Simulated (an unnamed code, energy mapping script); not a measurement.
**NiC2S2N2 monolayer: exchange couplings from total energies**

How strongly do the moments of NiC2S2N2 monolayer couple under LDA+U (12 eV)? The plan is to run several orders and fit a Heisenberg model.

Calculated with the unnamed code; LDA with U = 12 eV on Ni d, ortho-atomic projectors; plane waves, U on orthogonalised atomic orbitals unless named otherwise, collinear spin, no spin–orbit coupling.

### Step 1. Starting point

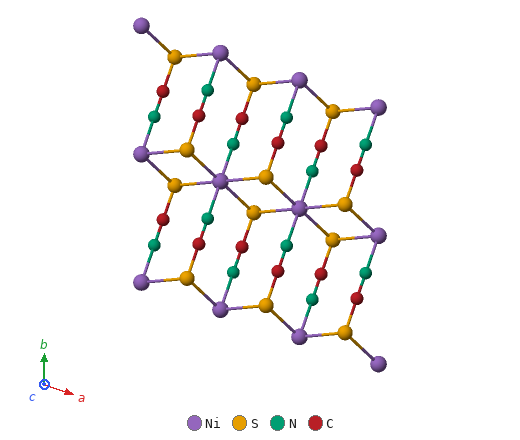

The cell as given, from above (nickel purple, sulfur orange, nitrogen teal, carbon red). 3×2×1 cells are drawn. Some periodic images of atoms are drawn too.

The cell holds 7 atoms: 1 Ni, 2 S, 2 N and 2 C. Its edges and angles: a = 3.619 Å, b = 5.556 Å, c = 17.989 Å, α = 90.0°, β = 90.0°, γ = 109.0°. It derives from NiC2S2N2. one layer cut from the bulk crystal, unrelaxed, 15 A of vacuum. Vacuum lies along c.

As a file:

```
Ni S N C
1.0
     3.61889    0.00000    0.00000
    -1.80944    5.25350    0.00000
     0.00000    0.00000   17.98905
Ni S N C
1 2 2 2
Direct
  0.00000 0.00000 0.50000
  0.57733 0.15465 0.58308
  0.42267 0.84535 0.41692
  0.83752 0.67504 0.55551
  0.16248 0.32496 0.44449
  0.27351 0.54702 0.43185
  0.72649 0.45298 0.56815
```

A Hubbard U penalises fractional filling of the shell. It raises the cost of virtual hops to the neighbours, so couplings that rest on such hops usually weaken.

### Step 2. One set of occupation matrices for all orders

A corrected shell can settle in several orbital fillings. One parallel run, with an occupation width a fifth wider than the orders use, therefore is to supply the occupation matrices. All orders start from them.

input.yaml reads:

```yaml
crystal:
  lattice:
    - [3.61889, 0.0, 0.0]
    - [-1.809445, 5.2535, 0.0]
    - [0.0, 0.0, 17.989047]
  atoms:
    - { symbol: Ni, position: [0.0, 0.0, 0.5], spin: 2.0 }
    - { symbol: S, position: [0.577327, 0.154654, 0.58308] }
    - { symbol: S, position: [0.422673, 0.845346, 0.41692] }
    - { symbol: "N", position: [0.83752, 0.67504, 0.555506] }
    - { symbol: "N", position: [0.16248, 0.32496, 0.444494] }
    - { symbol: C, position: [0.273509, 0.547018, 0.431851] }
    - { symbol: C, position: [0.726491, 0.452982, 0.568149] }
magnetization:
  spin_polarized: true
kpoints:
  mp_grid: { grid: [7, 7, 1] }
hamiltonian:
  xc: lda
  hubbard:
    sites: [{ species: Ni, l: d, u_eff: 12.0 }]
    projectors: ortho-atomic
scf:
  occupations: { method: fermi_dirac, width: 0.06 }
output:
  eigenvalues: true
```

Command:

```bash
> dft run input.yaml --threads 4 --pin off --max-ram 8192MiB --backend cpu --events-out ev --progress --plain --runs-dir out
```

Numbers of over 12 decimals in the logs are rounded to 6 here.

The log of the run:

```text
Engine: dft, aarch64-unknown-linux-gnu
Pseudopotentials: kind: paw
Pseudopotential: Ni, paw, valence charge 18, recommended cutoff 420 eV (normal), Ni.paw
Pseudopotential: S, paw, valence charge 6, recommended cutoff 420 eV (normal), S.paw
Pseudopotential: N, paw, valence charge 5, recommended cutoff 420 eV (normal), N.paw
Pseudopotential: C, paw, valence charge 4, recommended cutoff 420 eV (normal), C.paw
Functional definition: SPW92
  exchange = slater_x
  correlation = pw_c
Crystal: 7 atoms, lattice volume = 342.005 Å³
Basis set: ecut = 420 eV, 6687 PW (Γ)
Bands: 32, of which v1, the nominal top of the filled ones, is band 24 counted from 1 (23 counted from 0)
Symmetry: 4 space group operations
Space group: C2/m (ITA 12), of the structure as read, at distance tolerance 7.0e-5 Å
Magnetic group: BNS 12.58 (UNI 65), of the structure as read, at distance tolerance 7.0e-5 Å
k-points: 16 of 49
Non-local potential: Ni, projectors of the file, l = 0: 3, l = 1: 2, l = 2: 3, l = 3: 1
Non-local potential: S, projectors of the file, l = 0: 2, l = 1: 2, l = 2: 2
Non-local potential: N, projectors of the file, l = 0: 2, l = 1: 2, l = 2: 1
Non-local potential: C, projectors of the file, l = 0: 2, l = 1: 2, l = 2: 1
PAW form: soft (Blöchl's): semilocal exchange-correlation on the pseudo side does not see the compensation charge
PAW frozen core: Ni, regenerated for the run's functional, and the local potential with it (the file was generated under x = pbe(κ = 0.804, μ = 0.219515), c = pbe(β = 0.066725))
PAW frozen core: S, regenerated for the run's functional, and the local potential with it (the file was generated under x = pbe(κ = 0.804, μ = 0.219515), c = pbe(β = 0.066725))
PAW frozen core: N, regenerated for the run's functional, and the local potential with it (the file was generated under x = pbe(κ = 0.804, μ = 0.219515), c = pbe(β = 0.066725))
PAW frozen core: C, regenerated for the run's functional, and the local potential with it (the file was generated under x = pbe(κ = 0.804, μ = 0.219515), c = pbe(β = 0.066725))
PAW one-centre angular grid: Ni, 590 points (default); XC on 64 Gauss nodes
PAW one-centre angular grid: S, 110 points (default); XC on 64 Gauss nodes
PAW one-centre angular grid: N, 110 points (default); XC on 64 Gauss nodes
PAW one-centre angular grid: C, 110 points (default); XC on 64 Gauss nodes
Initial density: superposition of atomic densities (neutral atoms: chi_scale 0, normalization atom)
Starting moments: Σ|m| = 2 μB on 1 of 7 sites
Initial wavefunctions: pseudopotential atomic-orbital guess
Functional: x = slater, c = lda
[...]
SCF iter  28: F=-8740.666009 eV  HF=-8740.666009 eV  |F-HF|=6.48e-10  |Δ(HF+E_count)|=  4.58e-10  Δρ=9.06e-7 (↑9.06e-7 ↓8.62e-7)  dr2=3.95e-9  dr2_m=1.13e-9  M=2.000 μB ∫|m|=2.068 μB  ethr=7.65e-11  ⟨swp⟩=1.0  Hψ=2542  notcnv=0
SCF 1 converged in 28 iterations: F = -8740.666009 eV  dr2 = 3.95e-9
[...]
Symmetry: 2 space group operations
k-points: 25 of 49
[...]
Starting moments: Σ|m| = 2 μB on 1 of 7 sites; this step starts from the density that it was given
[...]
spin=Collinear: Resta preconditioning applied to the charge; magnetization (m = ρ↑ − ρ↓) channel mixes plain (no charge-response kernel on spin).
[...]
an SCF along what the orbitals of the run's state read of its open shells (or to have them read: on a GPU, or by another smearing), with 2 of the crystal's symmetry operations given up (25 k-points in place of 16), reached no lower state that the run goes on to. This is no proof of a minimum
SCF converged after 28 iterations
an eigenvalue changed by more than its tolerance at an iteration that met the thresholds in force, so the SCF went on 1 time: the last check found none over its tolerance
Magnetization: 2.0000 μB (25.0000 up, 23.0000 down)
Absolute magnetization: 2.0669 μB (∫|ρ↑−ρ↓|, with the PAW one-centre terms)
Spin contamination: 0.0054 ħ² per cell (⟨S²⟩ above its minimum at these occupations)
Per-site moments (μB) at R_I (Å): [(1.689878, 0.815818), (0.018915, 0.655922), (0.018915, 0.655922), (0.021376, 0.490275), (0.021376, 0.490275), (0.001112, 0.490275), (0.001112, 0.490275)]
Free energy (F): -8740.666009 eV
Harris-Foulkes:  -8740.666009 eV  (|F-HF|=6.48e-10)
Internal energy: -8740.666009 eV  (E = F + TS)
E sigma→0 (E₀):  -8740.666009 eV
Fermi energy:    -1.678128 eV
--- Per-component energies (eV) ---
  E_band       = -1031.526521
  E_kinetic    = 922.139149
  E_local      = -26653.267922  (includes V_loc(G=0)·N_el)
  E_nonlocal   = 853.893258
  E_hartree    = 12509.670422
  E_xc         = -481.535118
  E_vxc        = -542.523552  (∫ρ·V_xc dr)
  E_hubbard    = 1.666705  (on-site DFT+U / exact-exchange correction)
  E_vhub       = -46.129963  (the Hubbard potential's part of the band-sum identity)
  E_paw        = -3117.945311  (= ΣΔE_a)
  E_vpaw       = -584.978839  (= ΣTr[D̂ρ^β])
  E_aug_tail   = 0.000648  (compensation charges beyond the density's cutoff)
  E_ewald      = 7223.685891
  E_core_change = 1.026269  (= ΣΔE_core)
  E_smearing   = -0.000000  (= −TS)
  E_closure    = 0.000000  (closes the sum)
  Σ components = -8740.666009   (vs F -8740.666009, Δ=0.00e0)
--- Band table (eV; the first three rows and the last of 32) ---
  k-point 0 ↑: bands = [... 20 lower, -6.2675, -4.5111, -4.4243, -3.8878, -3.1600, 0.5381, 1.1881, 1.9452, ... 4 higher]
  k-point 1 ↑: bands = [... 20 lower, -6.3883, -4.4814, -4.3077, -3.8007, -3.1235, 0.5520, 1.2796, 2.0803, ... 4 higher]
  k-point 2 ↑: bands = [... 20 lower, -6.3916, -4.6097, -3.8394, -3.7070, -3.0531, 0.7596, 1.4673, 1.7117, ... 4 higher]
  k-point 15 ↓: bands = [... 20 lower, -5.2117, -4.5133, -3.8612, -0.0458, 0.3107, 0.9038, 1.1499, 1.3506, ... 4 higher]
Occupation matrices written to <dir>
```

The job ended after 40 s (4 threads of Arm Neoverse V1, shared host; peak memory 1.5 GiB).

Read from the output:

- final state: ferromagnetic
- electrons in the corrected shells: 8.244 e
- largest moment: 1.69 μB

### Step 3. Run 1 (parallel; cell A, 14 atoms)

Each cell gets its own parallel run on the same mesh, so that most of the mesh error cancels in the differences.

input.yaml reads:

```yaml
crystal:
  lattice:
    - [1.809445, 5.2535, 0.0]
    - [-3.61889, 10.507, 0.0]
    - [0.0, 0.0, 17.989047]
  atoms:
    - { symbol: Ni, position: [0.0, 0.0, 0.5], spin: 2.0 }
    - { symbol: Ni, position: [0.0, 0.5, 0.5], spin: 2.0 }
    - { symbol: S, position: [0.577327, 0.7886635, 0.58308] }
    - { symbol: S, position: [0.577327, 0.2886635, 0.58308] }
    - { symbol: S, position: [0.422673, 0.2113365, 0.41692] }
    - { symbol: S, position: [0.422673, 0.7113365, 0.41692] }
    - { symbol: "N", position: [0.83752, 0.91876, 0.555506] }
    - { symbol: "N", position: [0.83752, 0.41876, 0.555506] }
    - { symbol: "N", position: [0.16248, 0.08124, 0.444494] }
    - { symbol: "N", position: [0.16248, 0.58124, 0.444494] }
    - { symbol: C, position: [0.273509, 0.1367545, 0.431851] }
    - { symbol: C, position: [0.273509, 0.6367545, 0.431851] }
    - { symbol: C, position: [0.726491, 0.8632455, 0.568149] }
    - { symbol: C, position: [0.726491, 0.3632455, 0.568149] }
magnetization:
  spin_polarized: true
kpoints:
  mp_grid: { grid: [7, 4, 1] }
hamiltonian:
  xc: lda
  hubbard:
    sites:
      - { species: Ni, l: d, u_eff: 12.0 }
      - { site: 0, l: d, u_eff: 12.0, starting_ns: [{ spin: up, occupation_matrix: ni1_major }, { spin: down, occupation_matrix: ni1_minor }] }
      - { site: 1, l: d, u_eff: 12.0, starting_ns: [{ spin: up, occupation_matrix: ni1_major }, { spin: down, occupation_matrix: ni1_minor }] }
    projectors: ortho-atomic
    occupation_matrices:
      ni1_major:
        matrix:
          - [0.997, 0.0, 0.0, -0.002, 0.0]
          - [0.0, 0.996, 0.0, 0.0, -0.001]
          - [0.0, 0.0, 0.996, 0.002, 0.0]
          - [-0.002, 0.0, 0.002, 0.995, 0.0]
          - [0.0, -0.001, 0.0, 0.0, 0.996]
      ni1_minor:
        matrix:
          - [0.989, 0.0, 0.056, -0.048, 0.0]
          - [0.0, 0.353, 0.0, 0.0, 0.388]
          - [0.056, 0.0, 0.499, 0.403, 0.0]
          - [-0.048, 0.0, 0.403, 0.667, 0.0]
          - [0.0, 0.388, 0.0, 0.0, 0.757]
scf:
  occupations: { method: fermi_dirac, width: 0.05 }
output:
  eigenvalues: true
```

The log of the run:

```text
[...]
Crystal: 14 atoms, lattice volume = 684.010 Å³
Basis set: ecut = 420 eV, 13381 PW (Γ)
Bands: 64, of which v1, the nominal top of the filled ones, is band 48 counted from 1 (47 counted from 0)
Symmetry: 4 space group operations
[...]
k-points: 15 of 28
[...]
Starting moments: Σ|m| = 4 μB on 2 of 14 sites
[...]
SCF iter   1: F=—  HF=-17488.513480 eV  |F-HF|=—  |Δ(HF+E_count)|=         —  Δρ=3.65e-2 (↑2.95e-2 ↓3.65e-2)  dr2=2.63e1  dr2_m=9.03e-1  M=4.000 μB ∫|m|=4.091 μB  β_m=1.00  ethr=3.10e-3  ⟨swp⟩=8.5  Hψ=9764  notcnv=0  defer=6
[...]
SCF iter  18: F=-17481.332023 eV  HF=-17481.332023 eV  |F-HF|=3.20e-9  |Δ(HF+E_count)|=   1.37e-8  Δρ=1.00e-6 (↑3.16e-7 ↓1.00e-6)  dr2=5.76e-9  dr2_m=1.51e-9  M=4.000 μB ∫|m|=4.136 μB  ethr=1.48e-11  ⟨swp⟩=1.0  Hψ=5078  notcnv=0
SCF 1 converged in 18 iterations: F = -17481.332023 eV  dr2 = 5.76e-9
[...]
SCF converged after 18 iterations
[...]
Magnetization: 4.0000 μB (50.0000 up, 46.0000 down)
Absolute magnetization: 4.1337 μB (∫|ρ↑−ρ↓|, with the PAW one-centre terms)
[...]
Per-site moments (μB) at R_I (Å): [(1.689872, 0.815818), (1.689872, 0.815818), (0.018914, 0.655922), (0.018914, 0.655922), (0.018914, 0.655922), (0.018914, 0.655922), (0.021379, 0.490275), (0.021379, 0.490275), (0.021379, 0.490275), (0.021379, 0.490275), (0.00110984, 0.490275), (0.00110984, 0.490275), (0.00110984, 0.490275), (0.00110984, 0.490275)]
Free energy (F): -17481.332023 eV
[...]
Internal energy: -17481.332023 eV  (E = F + TS)
E sigma→0 (E₀):  -17481.332023 eV
Fermi energy:    -1.694774 eV
[...]
--- Specified on-site occupations, and those of the state reported ---
  electrons in the specified blocks: 16.4900 specified, 16.4878 found
  site 0 (l=d) ↓: largest change of an orbital's occupation 0.0007; electrons 3.2650 specified, 3.2640 found; spectral distance 0.0010
[...]
site 0 (l=d) ↑: largest change of an orbital's occupation 0.0006; electrons 4.9800 specified, 4.9799 found; spectral distance 0.0009
[...]
--- Band table (eV; the first three rows and the last of 30) ---
  k-point 0 ↑: bands = [... 44 lower, -4.4749, -4.4244, -4.3678, -3.8878, -3.4168, -3.1600, 0.5380, 0.5977, ... 12 higher]
  k-point 1 ↑: bands = [... 44 lower, -4.5986, -4.4381, -4.1417, -3.7789, -3.4835, -3.4231, 0.6490, 0.8009, ... 12 higher]
  k-point 2 ↑: bands = [... 44 lower, -4.5561, -4.5561, -3.8907, -3.8907, -3.5828, -3.5828, 0.8240, 0.8240, ... 12 higher]
  k-point 14 ↓: bands = [... 44 lower, -3.6346, -3.3312, -0.2752, -0.0448, 0.1570, 0.3391, 0.7638, 1.1993, ... 12 higher]
Occupation matrices written to <dir>
```

Elapsed: 56 s, on 4 threads; peak memory 2.1 GiB.

Spin moment in the sphere by atom:

```
atom  spin moment in the sphere (μB)
 Ni1                            1.69
 Ni2                            1.69
  S3                            0.02
  S4                            0.02
  S5                            0.02
  S6                            0.02
  N7                            0.02
  N8                            0.02
  N9                            0.02
 N10                            0.02
 C11                            0.00
 C12                            0.00
 C13                            0.00
 C14                            0.00
```

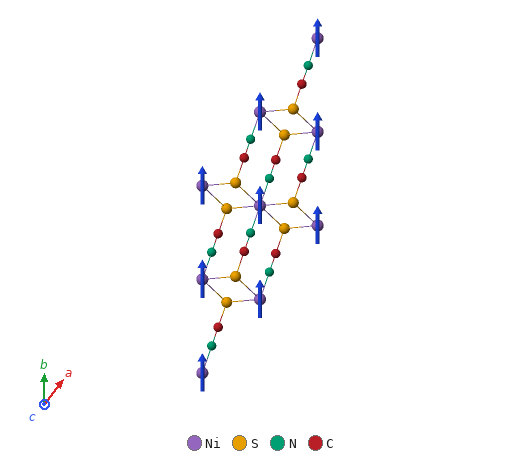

Spin moment in the sphere as arrows, the longest 1.69 μB. Up and down stand for the sign. Arrows give size and sign along the axis of quantisation, drawn up and down the page. 2×1×1 cells are drawn. Some periodic images of atoms are drawn too.

The run ends ferromagnetic.

### Step 4. Compensated +− start in cell A (14 atoms)

This order reverses 2 of the 2 neighbours at 3.62 Å and 2 of the 4 neighbours at 5.56 Å, counted for an average magnetic atom.

Changes to input.yaml since step 3:

```diff
@@ -7,3 +7,3 @@
     - { symbol: Ni, position: [0.0, 0.0, 0.5], spin: 2.0 }
-    - { symbol: Ni, position: [0.0, 0.5, 0.5], spin: 2.0 }
+    - { symbol: Ni, position: [0.0, 0.5, 0.5], spin: -2.0 }
     - { symbol: S, position: [0.577327, 0.7886635, 0.58308] }
@@ -30,3 +30,3 @@
       - { site: 0, l: d, u_eff: 12.0, starting_ns: [{ spin: up, occupation_matrix: ni1_major }, { spin: down, occupation_matrix: ni1_minor }] }
-      - { site: 1, l: d, u_eff: 12.0, starting_ns: [{ spin: up, occupation_matrix: ni1_major }, { spin: down, occupation_matrix: ni1_minor }] }
+      - { site: 1, l: d, u_eff: 12.0, starting_ns: [{ spin: up, occupation_matrix: ni1_minor }, { spin: down, occupation_matrix: ni1_major }] }
     projectors: ortho-atomic
```

The log of the run:

```text
[...]
Crystal: 14 atoms, lattice volume = 684.010 Å³
Basis set: ecut = 420 eV, 13381 PW (Γ)
Bands: 64, of which v1, the nominal top of the filled ones, is band 48 counted from 1 (47 counted from 0)
Symmetry: 2 space group operations
[...]
k-points: 15 of 28
[...]
Starting moments: Σ|m| = 4 μB on 2 of 14 sites
Starting magnetic order: antiferromagnet; a translation exchanges its spin sublattices: spin-degenerate at every k-point
[...]
the translation (0, 0.5, 0) carries every atom to within crystal.symmetry.tolerance of an atom of its element with the starting moment reversed, but both spin channels are solved: the dense FFT box has an odd point count along it
SCF iter   1: F=—  HF=-17488.509789 eV  |F-HF|=—  |Δ(HF+E_count)|=         —  Δρ=3.32e-2 (↑3.32e-2 ↓3.32e-2)  dr2=2.63e1  dr2_m=8.99e-1  M=0.000 μB ∫|m|=3.965 μB  β_m=1.00  ethr=3.10e-3  ⟨swp⟩=8.1  Hψ=9517  notcnv=0  defer=4
[...]
SCF iter  25: F=-17481.326948 eV  HF=-17481.326948 eV  |F-HF|=1.39e-9  |Δ(HF+E_count)|=   7.13e-9  Δρ=2.39e-7 (↑2.39e-7 ↓2.33e-7)  dr2=1.86e-10  dr2_m=1.78e-10  M=0.000 μB ∫|m|=3.948 μB  ethr=2.02e-12  ⟨swp⟩=1.0  Hψ=5627  notcnv=0
SCF 1 converged in 25 iterations: F = -17481.326948 eV  dr2 = 1.86e-10
[...]
SCF converged after 25 iterations
[...]
Magnetization: 0.0000 μB (48.0000 up, 48.0000 down)
Absolute magnetization: 3.9474 μB (∫|ρ↑−ρ↓|, with the PAW one-centre terms)
[...]
Per-site moments (μB) at R_I (Å): [(1.690027, 0.815818), (-1.690027, 0.815818), (0.00113072, 0.655922), (-0.00113072, 0.655922), (0.00113072, 0.655922), (-0.00113072, 0.655922), (0.00996899, 0.490275), (-0.009969, 0.490275), (0.00996899, 0.490275), (-0.009969, 0.490275), (0.00157131, 0.490275), (-0.00157131, 0.490275), (0.00157131, 0.490275), (-0.00157131, 0.490275)]
Free energy (F): -17481.326948 eV
[...]
Internal energy: -17481.326948 eV  (E = F + TS)
E sigma→0 (E₀):  -17481.326948 eV
Fermi energy:    -1.684224 eV
[...]
--- Specified on-site occupations, and those of the state reported ---
  electrons in the specified blocks: 16.4900 specified, 16.4846 found
[...]
--- Band table (eV; the first three rows and the last of 30) ---
  k-point 0 ↑: bands = [... 44 lower, -4.3337, -4.0933, -3.8467, -3.2679, -0.0251, 0.3448, 0.5899, 0.7362, ... 12 higher]
  k-point 1 ↑: bands = [... 44 lower, -4.3410, -4.0190, -3.8683, -3.4393, 0.1139, 0.2802, 0.7032, 0.8865, ... 12 higher]
  k-point 2 ↑: bands = [... 44 lower, -4.3498, -4.0328, -3.8654, -3.5639, 0.1428, 0.3700, 0.8490, 0.9137, ... 12 higher]
  k-point 14 ↓: bands = [... 44 lower, -3.8456, -3.6467, -3.4633, -3.1946, -0.1912, 0.2401, 0.6856, 0.8414, ... 12 higher]
Occupation matrices written to <dir>
```

Run time: 63 s. Hardware: 4 threads; peak memory 2.2 GiB.

Spin moment in the sphere by atom:

```
atom  spin moment in the sphere (μB)
 Ni1                            1.69
 Ni2                           -1.69
  S3                            0.00
  S4                            0.00
  S5                            0.00
  S6                            0.00
  N7                            0.01
  N8                           -0.01
  N9                            0.01
 N10                           -0.01
 C11                            0.00
 C12                            0.00
 C13                            0.00
 C14                            0.00
```

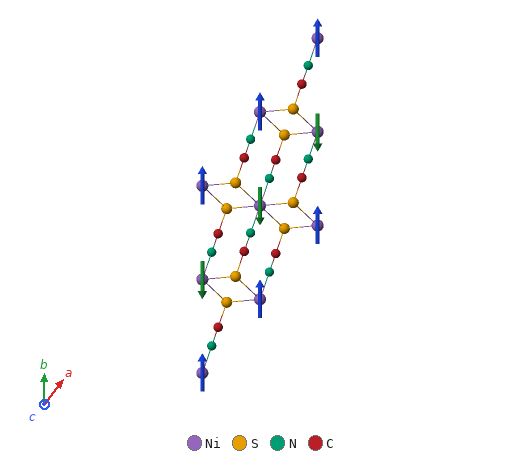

Spin moment in the sphere as arrows, the longest 1.69 μB. Up and down stand for the sign. Arrows give size and sign along the axis of quantisation, drawn up and down the page. The two directions have two colours. 2×1×1 cells are drawn. Some periodic images of atoms are drawn too.

The run ends antiferromagnetic, 2.54 meV a magnetic atom above the parallel order of its cell.

(Continued in part 2 of 2.)

[Logs and program files are shortened in this print: banners, set-up blocks, solver, clock and traceback lines can be left out without a mark of their own.]

[Logs are printed without paths, hosts, clocks, repeated set-up lines and the standing remarks that a program may print on its own settings, such as how far it seeks lower states.]

[Hosts, paths, dates, database ids (printed as entryN), source tags and the programs' standing remarks are cut or masked in the printed files.]

[Where a cell is said to come from a database of computed structures, the database is the Materials Project.]
